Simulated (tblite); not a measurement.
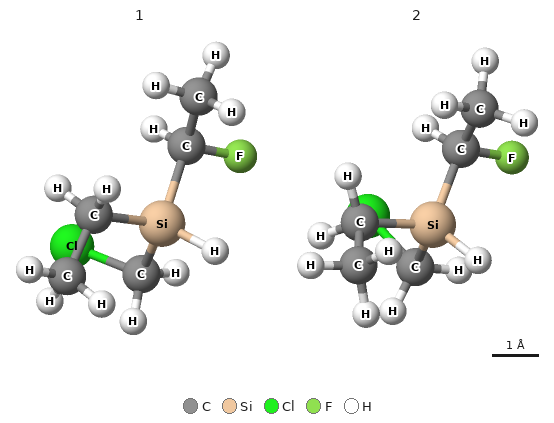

Two geometries of C$_{5}$H$_{12}$ClFSi, drawn at one scale. One is the start of a relaxation, the other its converged end. A ball-and-stick model, seen from a free direction.

Computed with tblite 0.8.0, GFN2-xTB geometry optimisation, gas phase. 

### Which of the two is the end point?

Structure 1 is the relaxed one. The largest move after the best rigid fit is that of an H atom, 1.37 Å. Largest moves by element: H 1.37 Å, Cl 0.91 Å, C 0.54 Å, Si 0.20 Å, F 0.12 Å. Some distances before and after: C–Si 1.842 → 1.925 Å, C–Si 1.856 → 1.902 Å, C–H 1.123 → 1.092 Å, C–C 1.501 → 1.527 Å. Bond angles that change, for instance: Si–C–H 105.9° → 112.6°, H–C–H 114.5° → 108.6°, Cl–C–H 112.4° → 106.7°. Among other motions, groups turn about C–Si by about 55°. After 167 geometry steps the energy has fallen by 0.512 eV. The run took 1.5 s on 1 thread of Arm Neoverse V1, on a shared host.
